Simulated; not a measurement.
# ZnO (slab): what the fields show

```xyz
2
Lattice="3.2830 0.0000 0.0000 -1.6415 2.8432 0.0000 0.0000 0.0000 28.0000" Properties=species:S:1:pos:R:3 pbc="T T T"
Zn    0.0000    1.8955   14.1431
O     1.6415    0.9477   13.8569
```

Not relaxed (largest force 0.9 eV/Å); PAW files of the earlier set (soft_1).

These are results of an electronic-structure code, DFT PBE, scalar-relativistic, plane waves, PAW, not measurements.

In a PAW calculation such maps are meaningful between the atoms, not at the nuclei.

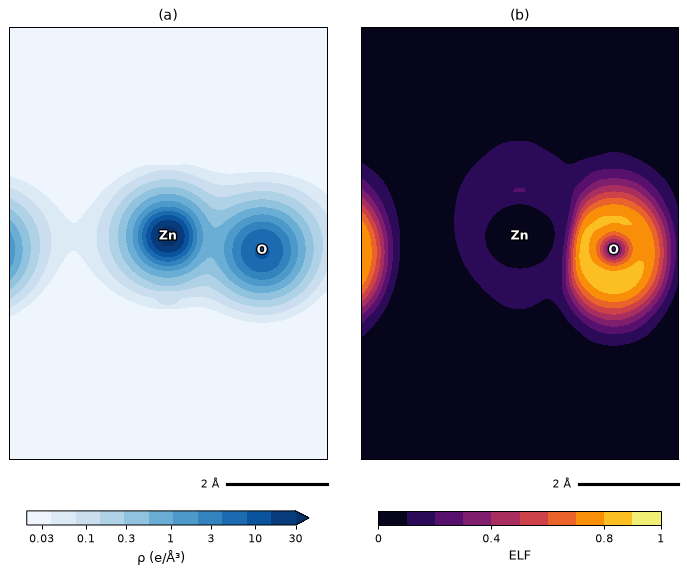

Figure 1. (a) valence charge density (pseudo); (b) ELF on the (110) plane of the calculation cell, a cut from vacuum to vacuum.

**What do the fields say about this system?**

- Atoms in the plane: Zn and O.
- Zn–O (1.92 Å): ρ at the midpoint is about 0.69 e/Å³; the ELF peaks at about 0.85 in the valence shell of O, 0.6 Å from its nucleus, and is about 0.25 at the midpoint; no shared electron pair shows on this line.
- The density dies away to nearly zero in the vacuum.
- The ELF also peaks beside O, away from the bonds: lone-pair regions.

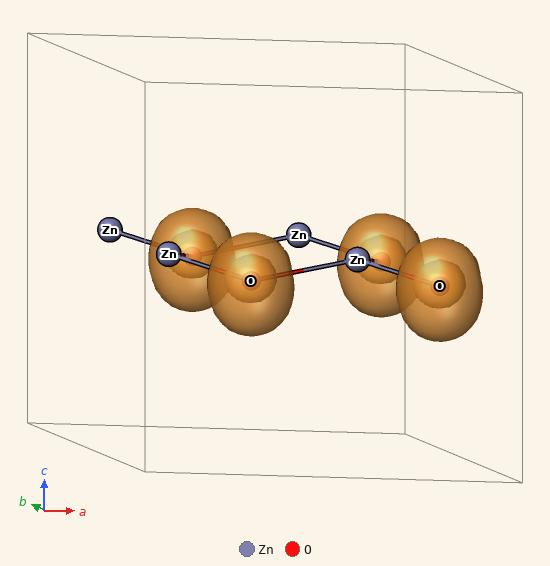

Figure 2. Isosurface of the ELF at 0.75 (orange), seen slightly off an axis. Core shells and regions of very low density are left out. Sticks mark near contacts.

**Where are the electrons localised?**

At this value the surface marks out one region wrapped around O (its valence shell), counted in one cell of 2 atoms. Counts are for one cell; the picture repeats the cell along the surface.

**Does the calculation give a band gap?**

It is gapped, with a Kohn–Sham gap of 1.6 eV on the k-point mesh (the band edges may lie off the mesh, which would make the gap smaller).

Run time: the PBE single point behind this (2 atoms in its input) took 7 s of wall time on one thread of Intel Xeon Platinum 8259CL (Skylake/Cascade Lake), with a peak memory of 0.47 GiB. The command was `dft run input.yaml --threads 1 --pin off --max-ram 3072MiB --backend cpu --events-out ev --progress --plain --runs-dir out`. The host was shared, so the time is rough. The program was a development build.
